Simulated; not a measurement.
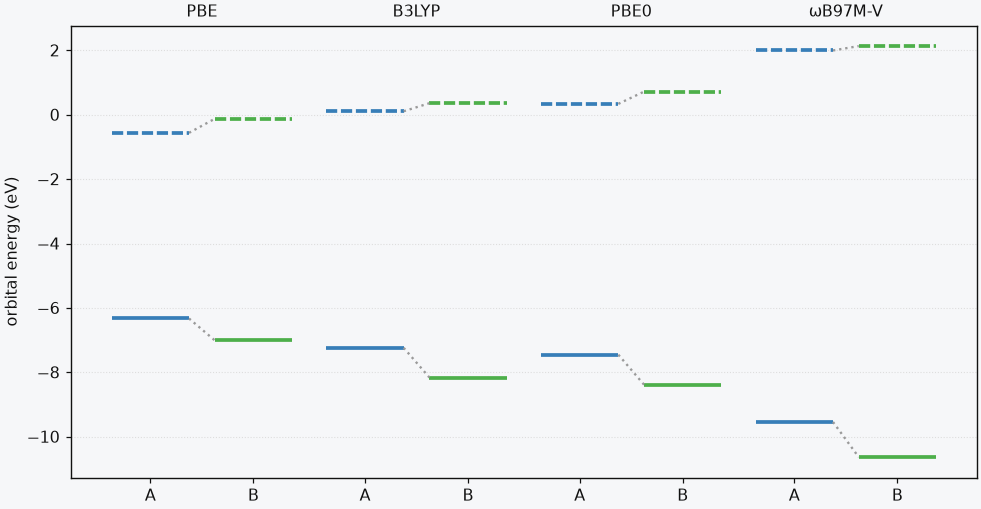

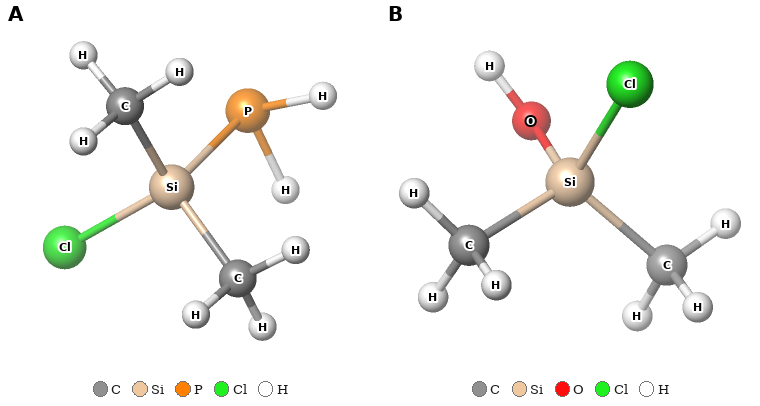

One change: A, C₂H₈ClPSi (SMILES C[Si](C)(P)Cl), becomes B, C₂H₇ClOSi (SMILES C[Si](C)(O)Cl). PH₂ on Si is replaced by OH. HOMO (solid) and LUMO (dashed) computed in def2-TZVPP at PBE0-D4/def2-TZVP geometries, both minima by their frequencies, gas phase. Empty levels above zero depend strongly on the basis.

What does the change do to HOMO and LUMO?

PBE: the HOMO falls by 0.68 eV, the LUMO rises by 0.44 eV, and the separation goes from 5.77 to 6.88 eV. B3LYP: the HOMO falls by 0.92 eV, the LUMO rises by 0.25 eV, and the separation goes from 7.35 to 8.52 eV. PBE0: the HOMO falls by 0.93 eV, the LUMO rises by 0.38 eV, and the separation goes from 7.79 to 9.10 eV. ωB97M-V: the HOMO falls by 1.09 eV, the LUMO rises by 0.14 eV, and the separation goes from 11.54 to 12.77 eV.

Do the functionals agree on the effect?

They agree on the direction for both levels; the HOMO shift lies between −1.09 and −0.68 eV and the LUMO shift between 0.14 and 0.44 eV, while the separations themselves differ by up to 5.9 eV between functionals.
